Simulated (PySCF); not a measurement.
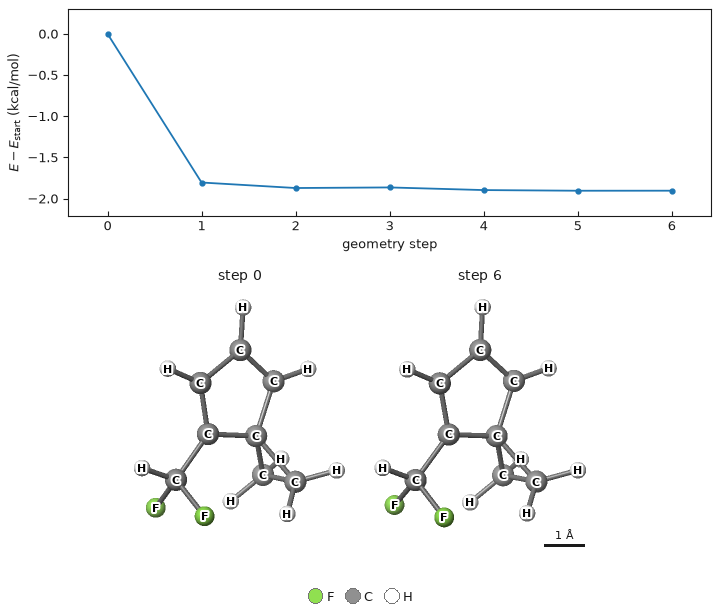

First and last geometry of a relaxation of C$_{8}$H$_{8}$F$_{2}$, with the history of the run. The picture is a ball-and-stick view, seen at a tilt.

The start comes from GFN2-xTB. Its atoms were then displaced at random by about 0.01 Å.

All numbers below come from PBE0-D3(BJ)/def2-SVP geometry optimisation, gas phase in PySCF 2.14.0, density-fitted response routines. 

> Read the history and describe the run.

It converged. After 6 geometry steps the energy has fallen by 1.90 kcal/mol. An F atom moves most after the best rigid fit: 0.084 Å. Largest moves by element: F 0.084 Å, H 0.051 Å, C 0.033 Å. Some distances before and after: C–H 1.067 → 1.091 Å, C–C 1.548 → 1.528 Å, C–C 1.463 → 1.482 Å, C–C 1.437 → 1.454 Å. Bond angles that change, for instance: F–C–C 114.8° → 111.6°, C–C–C 128.5° → 125.4°, H–C–H 113.2° → 115.4°. The run took 2.9 min on 1 thread of Arm Neoverse N1, with other jobs on the host.
